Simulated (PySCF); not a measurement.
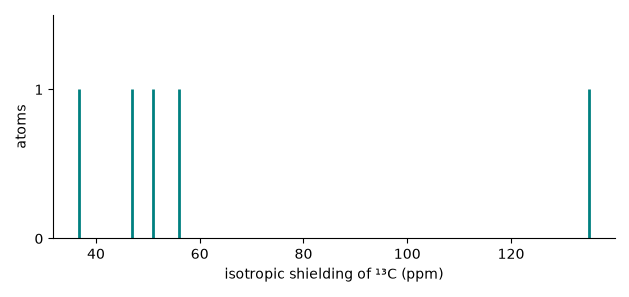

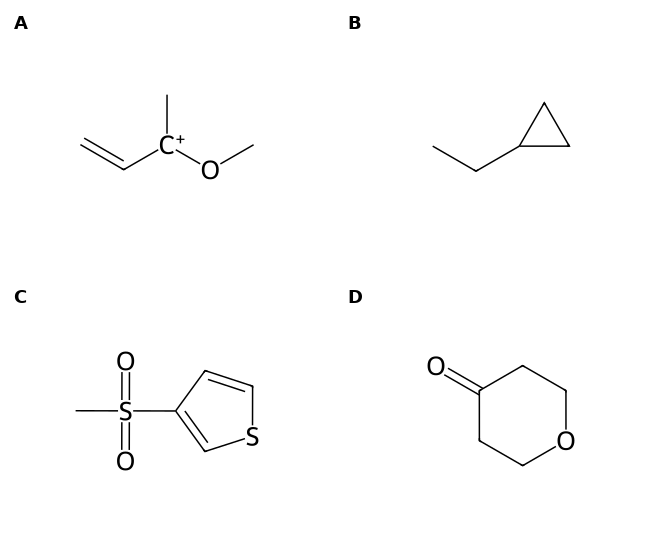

The sticks are computed shieldings of one of the molecules, for one fixed geometry (GFN2-xTB) with near-equal lines merged to their mean. Low shielding means a high chemical shift. Method: GIAO PBE0/pcSseg-1 NMR shielding, non-relativistic, gas phase (PySCF 2.14.0).

Match the spectrum to a structure.

C, `CS(=O)(=O)c1ccsc1`. Its 5 C atoms give lines at 36.7, 46.9, 51.0, 55.9, 135.0 ppm.

Run times: 4 timed runs behind this (PBE0/pcSseg-1 NMR shielding; inputs of 15 atoms) took 16 to 33 s of wall time each, on one thread (processor not recorded).
